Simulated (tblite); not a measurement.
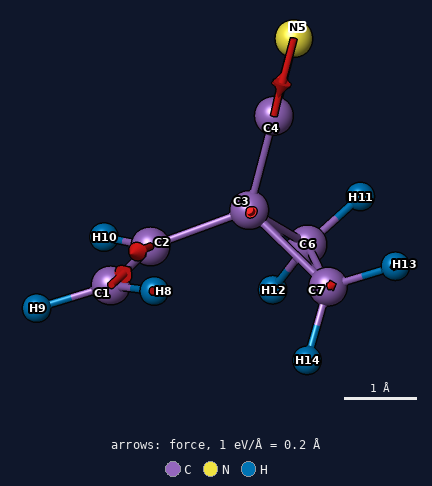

Starting geometry of C6H7N (charge +1, multiplicity 2) with the computed forces as red arrows. Style: ball-and-stick. Shown at a tilt.

These are results of tblite 0.8.0, GFN2-xTB geometry optimisation, gas phase, not measurements. 

What follows when this structure is relaxed?

Answer. It isn't relaxed: the largest force vector, on N5, is 4.56 eV/Å. The final displacements have little in common with the starting forces (cosine between the two patterns 0.12). After 83 geometry steps the energy has fallen by 74.7 kJ/mol. The atom that moves furthest after the best rigid fit is H10 (1.73 Å). By element the largest moves are H 1.73 Å, N 0.71 Å, C 0.61 Å. Some distances before and after: C1–C2 1.439 → 1.359 Å, C6–C7 1.500 → 1.448 Å, C3–C6 1.540 → 1.580 Å, C4–N5 1.178 → 1.144 Å. Among the angles between lasting bonds that change: C2–C3–C6 114.4° → 120.3°, C3–C6–H11 118.8° → 113.6°, C3–C7–H13 118.1° → 113.0°. Among other motions, torsion angles change about C2–C3 by about 80°.

The GFN2-xTB geometry optimisation behind this (14 atoms in its input) took 0.38 s of wall time on one thread of Arm Neoverse V2, with a peak memory of 0.18 GiB. The host was shared with other jobs.
